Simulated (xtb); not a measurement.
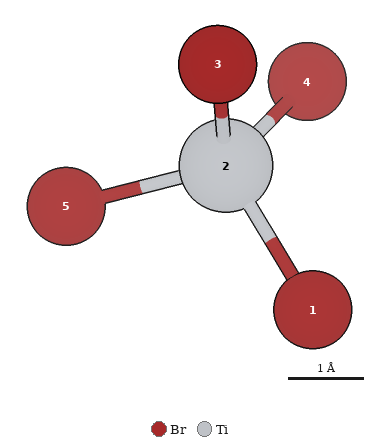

**Figure 1.** The structure as given in the input (ball-and-stick view, seen at a tilt; atoms are numbered from 1 in the order of the input). Sticks mark near contacts. Bond lengths as drawn: Br–Ti 2.31 Å.

**Run report: TiBr₄, geometry relaxation (part 1 of 2)**

System: TiBr₄, SMILES [Br][Ti]([Br])([Br])[Br].
Method: GFN2-xTB (xtb 6.7.1 later snapshot).

The geometry comes from this level: PBE0-D4/def2-TZVP.

### Input file (struc.xyz)
```
5
start
Br    -1.07914     0.01937     2.04729
Ti     0.00000     0.00000     0.00000
Br     1.95893    -1.22037     0.17201
Br    -1.37605    -0.96968    -1.58824
Br     0.49626     2.17067    -0.63106
```

Machine: 1 thread of Arm Neoverse V2, 24 GiB of memory available, shared host.

Command:
```bash
xtb struc.xyz --uhf 0 --gfn 2 -o vtight | tee xtb.out
```

### What the program printed
```
* xtb version 6.7.1
   ID    Z sym.   atoms
    1   35 Br     1, 3-5
    2   22 Ti     2

           -------------------------------------------------
          |                Calculation Setup                |
           -------------------------------------------------

          program call               : xtb struc.xyz --uhf 0 --gfn 2 -o vtight
          coordinate file            : struc.xyz
          omp threads                :                     1

           -------------------------------------------------
          |                 G F N 2 - x T B                 |
           -------------------------------------------------

      * Hamiltonian:
        H0-scaling (s, p, d)           1.850000    2.230000    2.230000
        zeta-weighting                 0.500000
      * Dispersion:
        s8                             2.700000
        a1                             0.520000
        a2                             5.000000
        s9                             5.000000
      * Repulsion:
        kExp                           1.500000    1.000000
        rExp                           1.000000
      * Coulomb:
        alpha                          2.000000
        third order                    shell-resolved
        anisotropic                    true
        a3                             3.000000
        a5                             4.000000
        cn-shift                       1.200000
        cn-exp                         4.000000
        max-rad                        5.000000

          ...................................................
          :                      SETUP                      :
          :.................................................:
          :  # basis functions                  50          :
          :  # atomic orbitals                  45          :
          :  # shells                           15          :
          :  # electrons                        32          :
          :  max. iterations                   250          :
          :  Hamiltonian                  GFN2-xTB          :
          :  restarted?                      false          :
          :  GBSA solvation                  false          :
          :  PC potential                    false          :
          :  electronic temp.          300.0000000     K    :
          :  accuracy                    1.0000000          :
          :  -> integral cutoff          0.2500000E+02      :
          :  -> integral neglect         0.1000000E-07      :
          :  -> SCF convergence          0.1000000E-05 Eh   :
          :  -> wf. convergence          0.1000000E-03 e    :
          :  Broyden damping             0.4000000          :
          :  net charge                          0          :
          :  unpaired electrons                  0          :
          ...................................................

 iter      E             dE          RMSdq      gap      omega  full diag
   1    -18.1952257 -0.181952E+02  0.534E+00    1.79       0.0  T
   2    -18.2131631 -0.179374E-01  0.611E+00    2.94       1.0  T
   3    -18.2367283 -0.235652E-01  0.438E+00    2.58       1.0  T
   4    -18.2253401  0.113883E-01  0.293E+00    1.84       1.0  T
   5    -18.2443332 -0.189931E-01  0.613E-01    2.30       1.0  T
   6    -18.2447411 -0.407947E-03  0.337E-01    2.28       1.0  T
   7    -18.2448747 -0.133585E-03  0.246E-01    2.26       1.0  T
   8    -18.2449928 -0.118105E-03  0.696E-02    2.23       1.0  T
   9    -18.2450010 -0.817983E-05  0.371E-02    2.23       1.2  T
  10    -18.2450042 -0.317012E-05  0.340E-03    2.22      13.2  T
  11    -18.2450042 -0.264485E-07  0.331E-04    2.22     135.1  T
  12    -18.2450042 -0.246285E-09  0.173E-05    2.22    2581.1  T

   *** convergence criteria satisfied after 12 iterations ***

         #    Occupation            Energy/Eh            Energy/eV
      -------------------------------------------------------------
         1        2.0000           -0.9022541             -24.5516
       ...           ...                  ...                  ...
        10        2.0000           -0.4649883             -12.6530
        11        2.0000           -0.4642406             -12.6326
        12        2.0000           -0.4642405             -12.6326
        13        2.0000           -0.4642403             -12.6326
        14        2.0000           -0.4572447             -12.4423
        15        2.0000           -0.4572446             -12.4423
        16        2.0000           -0.4572445             -12.4423 (HOMO)
        17                         -0.3755722             -10.2198 (LUMO)
        18                         -0.3755721             -10.2198
        19                         -0.3549743              -9.6593
        20                         -0.3549742              -9.6593
        21                         -0.3549739              -9.6593
       ...                                ...                  ...
        45                          1.7145006              46.6539
      -------------------------------------------------------------
                  HL-Gap            0.0816723 Eh            2.2224 eV
             Fermi-level           -0.4164084 Eh          -11.3310 eV

 SCC (total)                   0 d,  0 h,  0 min,  0.007 sec
 SCC setup                      ...        0 min,  0.000 sec (  1.014%)
 Dispersion                     ...        0 min,  0.000 sec (  0.267%)
 classical contributions        ...        0 min,  0.000 sec (  0.069%)
 integral evaluation            ...        0 min,  0.001 sec ( 15.965%)
 iterations                     ...        0 min,  0.004 sec ( 57.060%)
 molecular gradient             ...        0 min,  0.002 sec ( 24.669%)
 printout                       ...        0 min,  0.000 sec (  0.826%)

         :::::::::::::::::::::::::::::::::::::::::::::::::::::
         ::                     SUMMARY                     ::
         :::::::::::::::::::::::::::::::::::::::::::::::::::::
         :: total energy             -18.193405452588 Eh    ::
         :: gradient norm              0.015237223805 Eh/a0 ::
         :: HOMO-LUMO gap              2.222416035025 eV    ::
         ::.................................................::
         :: SCC energy               -18.244999528341 Eh    ::
         :: -> isotropic ES            0.045841395674 Eh    ::
         :: -> anisotropic ES          0.005816871138 Eh    ::
         :: -> anisotropic XC         -0.009845471189 Eh    ::
         :: -> dispersion             -0.007058319285 Eh    ::
         :: repulsion energy           0.051594075752 Eh    ::
         :: add. restraining           0.000000000000 Eh    ::
         :: total charge              -0.000000000000 e     ::
         :::::::::::::::::::::::::::::::::::::::::::::::::::::

      -----------------------------------------------------------
     |                   =====================                   |
     |                        A N C O P T                        |
     |                   =====================                   |
     |               Approximate Normal Coordinate               |
     |                Rational Function Optimizer                |
      -----------------------------------------------------------

          ...................................................
          :                      SETUP                      :
          :.................................................:
          :   optimization level         verytight          :
          :   max. optcycles                   200          :
          :   ANC micro-cycles                  20          :
          :   degrees of freedom                 9          :
          :.................................................:
          :   RF solver                   davidson          :
          :   write xtbopt.log                true          :
          :   linear?                        false          :
          :   energy convergence         0.1000000E-06 Eh   :
          :   grad. convergence          0.2000000E-03 Eh/α :
          :   maximum RF displ.          1.0000000          :
          :   Hlow (freq-cutoff)         0.1000000E-01      :
          :   Hmax (freq-cutoff)         5.0000000          :
          :   S6 in model hess.         20.0000000          :
          ...................................................

generating ANC from exact Hessian ...
Using Lindh-Hessian (1995)
 Shifting diagonal of input Hessian by    9.2908191611775198E-003
 Lowest  eigenvalues of input Hessian
    0.000000    0.000000    0.000000    0.000000    0.000000    0.000000
    0.010000    0.010000    0.010977    0.010977    0.010977    0.062251
    0.125846    0.125847    0.125848
 Highest eigenvalues
    0.010977    0.010977    0.062251    0.125846    0.125847    0.125848

........................................................................
.............................. CYCLE    1 ..............................
........................................................................

 iter      E             dE          RMSdq      gap      omega  full diag
   1    -18.2450042 -0.182450E+02  0.998E-07    2.22       0.0  T
   2    -18.2450042  0.284217E-13  0.852E-07    2.22   52516.4  T
   3    -18.2450042  0.000000E+00  0.488E-07    2.22   91722.5  T
     SCC iter.                  ...        0 min,  0.001 sec
     gradient                   ...        0 min,  0.002 sec
 * total energy  :   -18.1934055 Eh     change       -0.7247536E-12 Eh
   gradient norm :     0.0152371 Eh/α   predicted     0.0000000E+00 (-100.00%)
   displ. norm   :     0.2316357 α      lambda       -0.3529463E-02
   maximum displ.:     0.2316357 α      in ANC's #6, #4, #1, ...

........................................................................
.............................. CYCLE    2 ..............................
........................................................................

 iter      E             dE          RMSdq      gap      omega  full diag
   1    -18.2283293 -0.182283E+02  0.428E-01    2.05       0.0  T
   2    -18.2282840  0.453707E-04  0.301E-01    1.96       1.0  T
   3    -18.2284817 -0.197778E-03  0.187E-01    2.02       1.0  T
   4    -18.2285201 -0.383363E-04  0.768E-02    1.99       1.0  T
   5    -18.2285245 -0.442367E-05  0.287E-02    2.01       1.6  T
   6    -18.2285261 -0.165028E-05  0.530E-03    2.00       8.4  T
   7    -18.2285262 -0.126018E-07  0.916E-04    2.00      48.8  T
   8    -18.2285262 -0.171596E-09  0.774E-05    2.00     577.6  T
     SCC iter.                  ...        0 min,  0.002 sec
     gradient                   ...        0 min,  0.002 sec
 * total energy  :   -18.1932441 Eh     change        0.1614008E-03 Eh
   gradient norm :     0.0147980 Eh/α   predicted    -0.1859419E-02 (*******%)
   displ. norm   :     0.1126757 α      lambda       -0.1667380E-02
   maximum displ.:     0.1126757 α      in ANC's #6, #8, #4, ...

........................................................................
.............................. CYCLE    3 ..............................
........................................................................

 iter      E             dE          RMSdq      gap      omega  full diag
   1    -18.2366150 -0.182366E+02  0.201E-01    2.09       0.0  T
   2    -18.2366094  0.559034E-05  0.134E-01    2.13       1.0  T
   3    -18.2366485 -0.391360E-04  0.843E-02    2.10       1.0  T
   4    -18.2366558 -0.728426E-05  0.332E-02    2.11       1.3  T
   5    -18.2366567 -0.856648E-06  0.632E-03    2.11       7.1  T
   6    -18.2366567  0.286626E-08  0.422E-03    2.11      10.6  T
   7    -18.2366567 -0.291106E-07  0.540E-04    2.11      82.8  T
   8    -18.2366567 -0.224858E-09  0.279E-05    2.11    1602.1  T
     SCC iter.                  ...        0 min,  0.002 sec
     gradient                   ...        0 min,  0.002 sec
 * total energy  :   -18.1941880 Eh     change       -0.9439080E-03 Eh
   gradient norm :     0.0015587 Eh/α   predicted    -0.8442729E-03 ( -10.56%)
   displ. norm   :     0.0198951 α      lambda       -0.2067609E-04
   maximum displ.:     0.0198951 α      in ANC's #6, #4, #1, ...

........................................................................
.............................. CYCLE    4 ..............................
........................................................................

 iter      E             dE          RMSdq      gap      omega  full diag
   1    -18.2380697 -0.182381E+02  0.367E-02    2.12       0.0  T
   2    -18.2380695  0.124979E-06  0.245E-02    2.13       1.8  T
   3    -18.2380708 -0.123102E-05  0.154E-02    2.13       2.9  T
   4    -18.2380710 -0.240965E-06  0.599E-03    2.13       7.5  T
   5    -18.2380710 -0.254788E-07  0.143E-03    2.13      31.4  T
   6    -18.2380710 -0.229102E-08  0.334E-04    2.13     133.9  T
   7    -18.2380710 -0.125603E-09  0.991E-05    2.13     451.4  T
     SCC iter.                  ...        0 min,  0.002 sec
     gradient                   ...        0 min,  0.002 sec
 * total energy  :   -18.1941933 Eh     change       -0.5337284E-05 Eh
   gradient norm :     0.0010362 Eh/α   predicted    -0.1033877E-04 (  93.71%)
   displ. norm   :     0.0079444 α      lambda       -0.5486713E-05
   maximum displ.:     0.0079444 α      in ANC's #6, #4, #1, ...

........................................................................
.............................. CYCLE    5 ..............................
........................................................................

 iter      E             dE          RMSdq      gap      omega  full diag
   1    -18.2375069 -0.182375E+02  0.147E-02    2.12       0.0  T
   2    -18.2375068  0.213376E-07  0.986E-03    2.12       4.5  T
   3    -18.2375070 -0.199107E-06  0.621E-03    2.12       7.2  T
   4    -18.2375071 -0.391646E-07  0.241E-03    2.12      18.5  T
   5    -18.2375071 -0.410967E-08  0.621E-04    2.12      72.1  T
   6    -18.2375071 -0.512415E-09  0.574E-05    2.12     778.8  T
     SCC iter.                  ...        0 min,  0.002 sec
     gradient                   ...        0 min,  0.002 sec
 * total energy  :   -18.1941974 Eh     change       -0.4066291E-05 Eh
   gradient norm :     0.0000101 Eh/α   predicted    -0.2744158E-05 ( -32.51%)
   displ. norm   :     0.0000769 α      lambda       -0.2561760E-08
   maximum displ.:     0.0000768 α      in ANC's #6, #8, #4, ...

........................................................................
.............................. CYCLE    6 ..............................
........................................................................
```

Run time: the xtb run behind this (5 atoms in its input) took 0.06 s on one thread of Arm Neoverse V2. The machine was shared with other jobs, which can slow a run.
